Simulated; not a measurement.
# 1T-MnBr₂ under 2H-WTe₂: electron bands by spin

1T-MnBr₂ under 2H-WTe₂, with a = 3.573 Å in the plane. Calculated with the LDA+U functional (a plane-wave cutoff of 420 eV and 18 × 18 × 1 k-points). The cell of 6 atoms carries a moment of 5.00 μB. Zero is the Fermi level, the same for both spins.

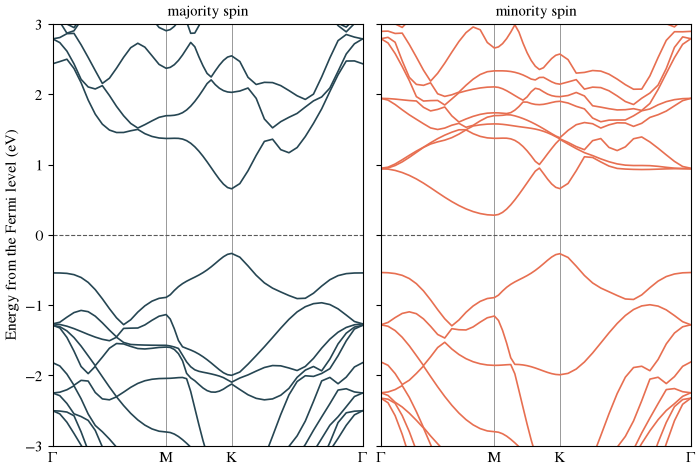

The majority spin has a gap of 0.92 eV at the Fermi level on these lines, from −0.26 to 0.66 eV. The minority spin has a gap of 0.55 eV at the Fermi level on these lines, from −0.27 to 0.28 eV. The bands are those of this one magnetic state; whether another order of the moments lies lower isn't tested here. Spin–orbit coupling is left out.

The run (SCF, bands and DOS, LDA+U, spin-polarised, MnTe2WBr2, 6 atoms, k-mesh 18×18×1, cutoff 420 eV) took 59 s on 4 threads of Intel Xeon Platinum 8488C (Sapphire Rapids), shared host.
